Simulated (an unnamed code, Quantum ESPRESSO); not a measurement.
# Band offsets of the InAs/MgSe(110) superlattice, 5 + 5 layers, a = 5.968 Å, part 4 of 7

Wanted: the band alignment of the InAs/MgSe(110) superlattice, 5 + 5 layers, a = 5.968 Å.

Quantum ESPRESSO 7.5; plane-wave DFT, LDA, GBRV ultrasoft pseudopotentials; cross-check by the unnamed code with PAW datasets.

So far. Step 3 (Ground state of bulk InAs): The run needed 8 iterations to bring the estimated error under 1e-07 Ry. Step 4 (Bands along a path of bulk InAs): By band count these two levels touch or overlap: there is no gap, and they are no band edges.

**8. Band structure of bulk MgSe**

Input file b.bands.in:

```
&control
  prefix = 'b.bands'
  outdir = './out'
  pseudo_dir = './pseudo'
  calculation = 'bands'
/
&system
  ibrav = 0
  nat = 4
  ntyp = 2
  ecutwfc = 40
  ecutrho = 200
  occupations = 'smearing'
  smearing = 'fd'
  degauss = 0.002
  nbnd = 24
/
&electrons
  conv_thr = 1e-07
  mixing_beta = 0.5
  electron_maxstep = 120
/
ATOMIC_SPECIES
  Mg  24.3050  mg_lda_v1.4.uspp.F.UPF
  Se  78.9710  se_lda_v1.uspp.F.UPF
CELL_PARAMETERS angstrom
  5.96800000000000 0.00000000000000 0.00000000000000
  0.00000000000000 4.22001327012132 0.00000000000000
  0.00000000000000 0.00000000000000 4.22001327012132
ATOMIC_POSITIONS crystal
  Mg  0.000000000000 0.000000000000 0.000000000000
  Se  0.250000000000 0.500000000000 0.000000000000
  Mg  0.500000000000 0.500000000000 0.500000000000
  Se  0.750000000000 0.000000000000 0.500000000000
K_POINTS crystal_b
6
  0.0000000000 0.0000000000 0.0000000000 20
  1.0000000000 0.0000000000 0.0000000000 1
  0.0000000000 0.0000000000 0.0000000000 20
  0.5000000000 0.0000000000 0.5000000000 1
  0.0000000000 0.0000000000 0.0000000000 20
  0.0000000000 0.5000000000 0.5000000000 1
```

On the command line:

```bash
> cp -r out/b.save out/b.bands.save
> cp out/b.xml out/b.bands.xml
> OMP_NUM_THREADS=1 mpirun -n 4 pw.x -nk 4 -in b.bands.in > b.bands.out
```

Output:

```text
[banner, memory and clock lines left out]
Program PWSCF v.7.5 starts

          URL

     Atomic positions and unit cell read from directory:
     ./out/b.bands.save/

     Found identity + (  0.5000 -0.5000 -0.5000) symmetry
     This is a supercell, fractional translations are disabled
     Message from routine setup:
     using ibrav=0 with symmetry is DISCOURAGED, use correct ibrav instead

     G-vector sticks info

     bravais-lattice index     =            0
     lattice parameter (alat)  =      11.2779  a.u.
     unit-cell volume          =     717.2211 (a.u.)^3
     number of atoms/cell      =            4
     number of atomic types    =            2
     number of electrons       =        32.00
     number of Kohn-Sham states=           24
     kinetic-energy cutoff     =      40.0000  Ry
     charge density cutoff     =     200.0000  Ry
     Exchange-correlation= SLA  PZ   NOGX NOGC
                           (   1   1   0   0   0   0   0)

     celldm(1)=  11.277886  celldm(2)=   0.000000  celldm(3)=   0.000000
     celldm(4)=   0.000000  celldm(5)=   0.000000  celldm(6)=   0.000000

     crystal axes: (cart. coord. in units of alat)
               a(1) = (   1.000000   0.000000   0.000000 )
               a(2) = (   0.000000   0.707107   0.000000 )
               a(3) = (   0.000000   0.000000   0.707107 )

     reciprocal axes: (cart. coord. in units 2 pi/alat)
               b(1) = (  1.000000  0.000000  0.000000 )
               b(2) = (  0.000000  1.414214  0.000000 )
               b(3) = (  0.000000  0.000000  1.414214 )

     PseudoPot. # 1 for Mg read from file:
     ./pseudo/mg_lda_v1.4.uspp.F.UPF
     Pseudo is Ultrasoft, Zval = 10.0
     Generated by new atomic code, or converted to UPF format
     Using radial grid of  821 points,  7 beta functions with:
                l(1) =   0
                l(2) =   0
                l(3) =   0
                l(4) =   1
                l(5) =   1
                l(6) =   2
                l(7) =   2
     Q(r) pseudized with  8 coefficients,  rinner =    1.200   1.200   1.200
                                                       1.200   1.200

     PseudoPot. # 2 for Se read from file:
     ./pseudo/se_lda_v1.uspp.F.UPF
     Pseudo is Ultrasoft + core correction, Zval =  6.0
     Generated by new atomic code, or converted to UPF format
     Using radial grid of  877 points,  6 beta functions with:
                l(1) =   0
                l(2) =   0
                l(3) =   1
                l(4) =   1
                l(5) =   2
                l(6) =   2
     Q(r) pseudized with  8 coefficients,  rinner =    1.300   1.300   1.300
                                                       1.300   1.300

     atomic species   valence    mass     pseudopotential
     Mg               10.00    24.30500     Mg( 1.00)
     Se                6.00    78.97100     Se( 1.00)

      8 Sym. Ops. (no inversion) found

   Cartesian axes

     site n.     atom                  positions (alat units)
         1        Mg     tau(   1) = (   0.0000000   0.0000000   0.0000000  )
         2        Se     tau(   2) = (   0.2500000   0.3535534   0.0000000  )
         3        Mg     tau(   3) = (   0.5000000   0.3535534   0.3535534  )
         4        Se     tau(   4) = (   0.7500000   0.0000000   0.3535534  )

     number of k points=    63  Fermi-Dirac smearing, width (Ry)=  0.0020
                       cart. coord. in units 2pi/alat
        k(    1) = (   0.0000000   0.0000000   0.0000000), wk =   0.0317460
        k(    2) = (   0.0500000   0.0000000   0.0000000), wk =   0.0317460
        k(    3) = (   0.1000000   0.0000000   0.0000000), wk =   0.0317460
        k(    4) = (   0.1500000   0.0000000   0.0000000), wk =   0.0317460
        k(    5) = (   0.2000000   0.0000000   0.0000000), wk =   0.0317460
        k(    6) = (   0.2500000   0.0000000   0.0000000), wk =   0.0317460
        k(    7) = (   0.3000000   0.0000000   0.0000000), wk =   0.0317460
        k(    8) = (   0.3500000   0.0000000   0.0000000), wk =   0.0317460
        k(    9) = (   0.4000000   0.0000000   0.0000000), wk =   0.0317460
        k(   10) = (   0.4500000   0.0000000   0.0000000), wk =   0.0317460
        k(   11) = (   0.5000000   0.0000000   0.0000000), wk =   0.0317460
        k(   12) = (   0.5500000   0.0000000   0.0000000), wk =   0.0317460
        k(   13) = (   0.6000000   0.0000000   0.0000000), wk =   0.0317460
        k(   14) = (   0.6500000   0.0000000   0.0000000), wk =   0.0317460
        k(   15) = (   0.7000000   0.0000000   0.0000000), wk =   0.0317460
        k(   16) = (   0.7500000   0.0000000   0.0000000), wk =   0.0317460
        k(   17) = (   0.8000000   0.0000000   0.0000000), wk =   0.0317460
        k(   18) = (   0.8500000   0.0000000   0.0000000), wk =   0.0317460
        k(   19) = (   0.9000000   0.0000000   0.0000000), wk =   0.0317460
        k(   20) = (   0.9500000   0.0000000   0.0000000), wk =   0.0317460
        k(   21) = (   1.0000000   0.0000000   0.0000000), wk =   0.0317460
        k(   22) = (   0.0000000   0.0000000   0.0000000), wk =   0.0317460
        k(   23) = (   0.0250000   0.0000000   0.0353553), wk =   0.0317460
        k(   24) = (   0.0500000   0.0000000   0.0707107), wk =   0.0317460
        k(   25) = (   0.0750000   0.0000000   0.1060660), wk =   0.0317460
        k(   26) = (   0.1000000   0.0000000   0.1414214), wk =   0.0317460
        k(   27) = (   0.1250000   0.0000000   0.1767767), wk =   0.0317460
        k(   28) = (   0.1500000   0.0000000   0.2121320), wk =   0.0317460
        k(   29) = (   0.1750000   0.0000000   0.2474874), wk =   0.0317460
        k(   30) = (   0.2000000   0.0000000   0.2828427), wk =   0.0317460
        k(   31) = (   0.2250000   0.0000000   0.3181981), wk =   0.0317460
        k(   32) = (   0.2500000   0.0000000   0.3535534), wk =   0.0317460
        k(   33) = (   0.2750000   0.0000000   0.3889087), wk =   0.0317460
        k(   34) = (   0.3000000   0.0000000   0.4242641), wk =   0.0317460
        k(   35) = (   0.3250000   0.0000000   0.4596194), wk =   0.0317460
        k(   36) = (   0.3500000   0.0000000   0.4949747), wk =   0.0317460
        k(   37) = (   0.3750000   0.0000000   0.5303301), wk =   0.0317460
        k(   38) = (   0.4000000   0.0000000   0.5656854), wk =   0.0317460
        k(   39) = (   0.4250000   0.0000000   0.6010408), wk =   0.0317460
        k(   40) = (   0.4500000   0.0000000   0.6363961), wk =   0.0317460
        k(   41) = (   0.4750000   0.0000000   0.6717514), wk =   0.0317460
        k(   42) = (   0.5000000   0.0000000   0.7071068), wk =   0.0317460
        k(   43) = (   0.0000000   0.0000000   0.0000000), wk =   0.0317460
[...]
k = 0.3500 0.0000 0.4950 (  3055 PWs)   bands (ev):

   -71.0480 -71.0477 -38.4828 -38.4826 -38.4819 -38.4819 -38.4817 -38.4816
    -8.5905  -8.4320  -0.3856  -0.1218   1.6990   2.0883   2.3348   2.3348
     6.6654   7.2976   8.6761   9.6419   9.6419  10.0662  10.1908  10.6879

          k = 0.3750 0.0000 0.5303 (  3047 PWs)   bands (ev):

   -71.0480 -71.0477 -38.4828 -38.4827 -38.4819 -38.4818 -38.4817 -38.4816
    -8.5553  -8.4420  -0.4436  -0.2609   1.8409   2.1383   2.3150   2.3150
     6.6574   7.1688   8.7643   9.5838   9.5838   9.8793  10.3172  10.8064

          k = 0.4000 0.0000 0.5657 (  3036 PWs)   bands (ev):

   -71.0480 -71.0477 -38.4828 -38.4827 -38.4819 -38.4818 -38.4817 -38.4816
    -8.5246  -8.4504  -0.4940  -0.3771   1.9753   2.1821   2.2982   2.2982
     6.6456   7.0084   8.9105   9.5328   9.5328   9.7227  10.4164  10.8379

          k = 0.4250 0.0000 0.6010 (  3050 PWs)   bands (ev):

   -71.0480 -71.0477 -38.4829 -38.4828 -38.4819 -38.4818 -38.4817 -38.4816
    -8.4997  -8.4571  -0.5348  -0.4690   2.0936   2.2182   2.2849   2.2849
     6.6333   6.8524   9.0825   9.4913   9.4913   9.5985  10.4878  10.7917

          k = 0.4500 0.0000 0.6364 (  3042 PWs)   bands (ev):

   -71.0480 -71.0477 -38.4829 -38.4828 -38.4819 -38.4818 -38.4817 -38.4816
    -8.4811  -8.4620  -0.5648  -0.5355   2.1867   2.2451   2.2752   2.2752
     6.6230   6.7252   9.2515   9.4607   9.4607   9.5085  10.5343  10.6999

          k = 0.4750 0.0000 0.6718 (  3048 PWs)   bands (ev):

   -71.0480 -71.0477 -38.4829 -38.4828 -38.4819 -38.4818 -38.4817 -38.4816
    -8.4698  -8.4649  -0.5831  -0.5758   2.2466   2.2617   2.2693   2.2693
     6.6162   6.6425   9.3835   9.4419   9.4419   9.4539  10.5601  10.6081

          k = 0.5000 0.0000 0.7071 (  3076 PWs)   bands (ev):

   -71.0480 -71.0477 -38.4829 -38.4828 -38.4819 -38.4818 -38.4817 -38.4816
    -8.4659  -8.4659  -0.5893  -0.5893   2.2673   2.2673   2.2673   2.2674
     6.6139   6.6139   9.4356   9.4356   9.4356   9.4356  10.5684  10.5684

          k = 0.0000 0.0000 0.0000 (  2995 PWs)   bands (ev):

   -71.0480 -71.0477 -38.4829 -38.4821 -38.4821 -38.4815 -38.4815 -38.4815
    -9.0097  -8.2888  -0.3221   1.5259   1.5259   2.6330   2.6330   2.6330
     4.9674   5.9073   7.3489   9.6039   9.6039   9.6039  12.8678  12.8678

          k = 0.0000 0.0354 0.0354 (  3019 PWs)   bands (ev):

   -71.0480 -71.0477 -38.4829 -38.4821 -38.4821 -38.4815 -38.4815 -38.4815
    -9.0058  -8.2886  -0.3151   1.5101   1.5176   2.5845   2.6242   2.6242
     5.0262   5.9379   7.3805   9.5740   9.6224   9.6224  12.7544  12.8778

          k = 0.0000 0.0707 0.0707 (  3029 PWs)   bands (ev):

   -71.0480 -71.0477 -38.4828 -38.4821 -38.4821 -38.4815 -38.4815 -38.4815
    -8.9941  -8.2883  -0.2943   1.4641   1.4940   2.4521   2.5983   2.5983
     5.1886   6.0281   7.4741   9.4881   9.6773   9.6773  12.4641  12.8097

          k = 0.0000 0.1061 0.1061 (  3037 PWs)   bands (ev):

   -71.0480 -71.0477 -38.4828 -38.4821 -38.4821 -38.4816 -38.4815 -38.4815
    -8.9747  -8.2876  -0.2601   1.3916   1.4582   2.2638   2.5564   2.5564
     5.4250   6.1737   7.6257   9.3560   9.7672   9.7672  12.0829  12.5778

          k = 0.0000 0.1414 0.1414 (  3049 PWs)   bands (ev):

   -71.0480 -71.0477 -38.4828 -38.4821 -38.4821 -38.4816 -38.4816 -38.4815
    -8.9481  -8.2868  -0.2132   1.2981   1.4147   2.0447   2.5006   2.5006
     5.7068   6.3681   7.8299   9.1900   9.8901   9.8901  11.6712  12.1795

          k = 0.0000 0.1768 0.1768 (  3057 PWs)   bands (ev):

   -71.0480 -71.0477 -38.4828 -38.4822 -38.4821 -38.4817 -38.4816 -38.4816
    -8.9147  -8.2860  -0.1550   1.1901   1.3684   1.8120   2.4332   2.4332
     6.0109   6.6026   8.0801   9.0021  10.0431  10.0431  11.2653  11.6742

          k = 0.0000 0.2121 0.2121 (  3053 PWs)   bands (ev):

   -71.0480 -71.0477 -38.4827 -38.4822 -38.4821 -38.4817 -38.4816 -38.4816
    -8.8751  -8.2851  -0.0878   1.0747   1.3239   1.5764   2.3569   2.3569
     6.3168   6.8659   8.3690   8.8029  10.2234  10.2234  10.8910  11.1842

          k = 0.0000 0.2475 0.2475 (  3047 PWs)   bands (ev):

   -71.0480 -71.0477 -38.4827 -38.4822 -38.4821 -38.4818 -38.4816 -38.4816
    -8.8301  -8.2843  -0.0153   0.9602   1.2851   1.3445   2.2744   2.2744
     6.6019   7.1420   8.6022   8.6887  10.4278  10.4279  10.5714  10.7300

          k = 0.0000 0.2828 0.2828 (  3067 PWs)   bands (ev):

   -71.0480 -71.0477 -38.4827 -38.4823 -38.4821 -38.4819 -38.4817 -38.4817
    -8.7805  -8.2837   0.0555   0.8570   1.1206   1.2552   2.1882   2.1882
     6.8370   7.4045   8.4108   9.0284  10.3323  10.3398  10.6535  10.6535

          k = 0.0000 0.3182 0.3182 (  3063 PWs)   bands (ev):

   -71.0480 -71.0477 -38.4827 -38.4823 -38.4822 -38.4819 -38.4817 -38.4817
    -8.7274  -8.2833   0.1114   0.7806   0.9075   1.2364   2.1009   2.1009
     6.9868   7.6080   8.2407   9.3623  10.0596  10.2020  10.3788  10.8975

          k = 0.0000 0.3536 0.3536 (  3063 PWs)   bands (ev):

   -71.0480 -71.0477 -38.4826 -38.4823 -38.4823 -38.4820 -38.4818 -38.4817
    -8.6719  -8.2831   0.1337   0.7074   0.7513   1.2300   2.0147   2.0147
     7.0241   7.6881   8.0991   9.5569   9.9539  10.1719  10.2036  11.1572

          k = 0.0000 0.3889 0.3889 (  3071 PWs)   bands (ev):

   -71.0480 -71.0477 -38.4827 -38.4824 -38.4823 -38.4820 -38.4818 -38.4818
    -8.6153  -8.2833   0.1114   0.5219   0.7806   1.2364   1.9315   1.9315
     6.9556   7.6080   7.9792   9.3623  10.0596  10.3391  10.3789  11.4301

          k = 0.0000 0.4243 0.4243 (  3079 PWs)   bands (ev):

   -71.0480 -71.0477 -38.4827 -38.4824 -38.4822 -38.4820 -38.4818 -38.4818
    -8.5590  -8.2837   0.0555   0.3521   0.8570   1.2552   1.8530   1.8531
     6.8184   7.4045   7.8680   9.0284  10.3398  10.5851  10.7492  11.7138

          k = 0.0000 0.4596 0.4596 (  3080 PWs)   bands (ev):

   -71.0480 -71.0477 -38.4827 -38.4825 -38.4822 -38.4820 -38.4819 -38.4818
    -8.5045  -8.2843  -0.0152   0.1993   0.9602   1.2851   1.7808   1.7808
     6.6506   7.1420   7.7606   8.6887  10.7300  10.9073  11.1480  12.0054

          k = 0.0000 0.4950 0.4950 (  3086 PWs)   bands (ev):

   -71.0480 -71.0477 -38.4828 -38.4826 -38.4822 -38.4820 -38.4819 -38.4818
    -8.4532  -8.2851  -0.0878   0.0644   1.0747   1.3239   1.7159   1.7159
     6.4781   6.8659   7.6595   8.3690  11.1842  11.2748  11.5462  12.3018

          k = 0.0000 0.5303 0.5303 (  3078 PWs)   bands (ev):

   -71.0480 -71.0477 -38.4828 -38.4827 -38.4822 -38.4820 -38.4819 -38.4819
    -8.4066  -8.2860  -0.1550  -0.0515   1.1901   1.3684   1.6594   1.6594
     6.3165   6.6026   7.5687   8.0801  11.6627  11.6742  11.9279  12.5982

          k = 0.0000 0.5657 0.5657 (  3078 PWs)   bands (ev):

   -71.0480 -71.0477 -38.4828 -38.4828 -38.4822 -38.4820 -38.4820 -38.4819
    -8.3662  -8.2868  -0.2132  -0.1478   1.2981   1.4147   1.6122   1.6122
     6.1753   6.3681   7.4914   7.8299  12.0492  12.1795  12.2776  12.8874

          k = 0.0000 0.6010 0.6010 (  3090 PWs)   bands (ev):

   -71.0480 -71.0477 -38.4828 -38.4828 -38.4821 -38.4820 -38.4820 -38.4819
    -8.3332  -8.2876  -0.2601  -0.2235   1.3916   1.4582   1.5748   1.5748
     6.0605   6.1737   7.4298   7.6257  12.4107  12.5778  12.6771  13.1577

          k = 0.0000 0.6364 0.6364 (  3102 PWs)   bands (ev):

   -71.0480 -71.0477 -38.4829 -38.4829 -38.4821 -38.4820 -38.4820 -38.4819
    -8.3088  -8.2883  -0.2943  -0.2781   1.4641   1.4940   1.5477   1.5477
     5.9761   6.0281   7.3851   7.4741  12.7173  12.8097  13.1315  13.3894

          k = 0.0000 0.6718 0.6718 (  3092 PWs)   bands (ev):

   -71.0480 -71.0477 -38.4829 -38.4829 -38.4821 -38.4820 -38.4820 -38.4819
    -8.2938  -8.2886  -0.3151  -0.3111   1.5101   1.5176   1.5314   1.5314
     5.9246   5.9379   7.3579   7.3805  12.9297  12.9565  13.4770  13.5526

          k = 0.0000 0.7071 0.7071 (  3048 PWs)   bands (ev):

   -71.0480 -71.0477 -38.4829 -38.4829 -38.4821 -38.4820 -38.4820 -38.4819
    -8.2888  -8.2888  -0.3221  -0.3221   1.5259   1.5259   1.5259   1.5259
     5.9073   5.9073   7.3489   7.3489  13.0068  13.0068  13.6127  13.6127

     XML data file, pseudopotentials, collected wavefunctions

```

This step gave:

- valence top, on the run's zero: 2.633 eV
- conduction bottom, on the run's zero: 4.967 eV
- gap by band count: 2.334 eV

Band numbers count within the set of bands kept for display; the cell holds two formula units, so the X point along 001 folds onto the zone centre. Electronic bands along the path, in eV, zero at the Fermi level, which the smearing puts inside the gap; v1 is the highest filled band, c1 the lowest empty one:

```tsv
point	v4	v3	v2	v1	c1	c2	c3	c4
L	-1.27	-1.27	-1.27	-1.27	3.08	3.08	5.90	5.90
Γ	-2.01	-0.90	-0.90	-0.90	1.43	2.37	3.82	6.07
X	-2.01	-2.01	-2.01	-2.01	2.37	2.37	3.82	3.82
```

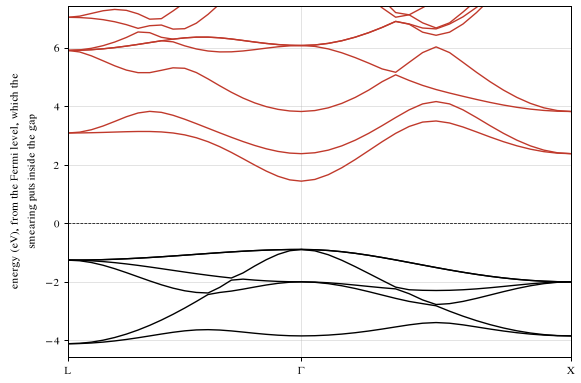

Electronic bands along the path; lines of filled and empty bands in two colours.

**9. Electrostatic potential of bulk MgSe**

Input file b.pot.in:

```
&inputpp
  prefix = 'b'
  outdir = './out'
  filplot = 'b.pot.dat'
  plot_num = 11
/
```

On the command line:

```bash
> OMP_NUM_THREADS=1 mpirun -n 4 pp.x -in b.pot.in > b.pot.out
```

**10. Macroscopic average of bulk MgSe**

Input file b.avg.in:

```
1
b.pot.dat
1.0
40
3
7.9746693228
```

On the command line:

```bash
> OMP_NUM_THREADS=1 average.x < b.avg.in > b.avg.out
```

Numbers from this step:

| Item | Value |
| --- | --- |
| average.x's running mean over the crystal, on the run's own zero | 1.072 eV |
| mean potential by an exact Fourier window over the crystal, on the run's own zero | 1.072 eV |

(Continued in part 5 of 7.)

[Logs are printed without paths, hosts, clocks, repeated set-up lines and the standing remarks that a program may print on its own settings, such as how far it seeks lower states.]

[Hosts, paths, dates, database ids (printed as entryN), source tags and the programs' standing remarks are cut or masked in the printed files.]

[Maps of the electrostatic potential energy from the unnamed code leave out the sawtooth potential of an applied field or a dipole correction, so their vacuum need not be flat; planar profiles and work functions include it.]
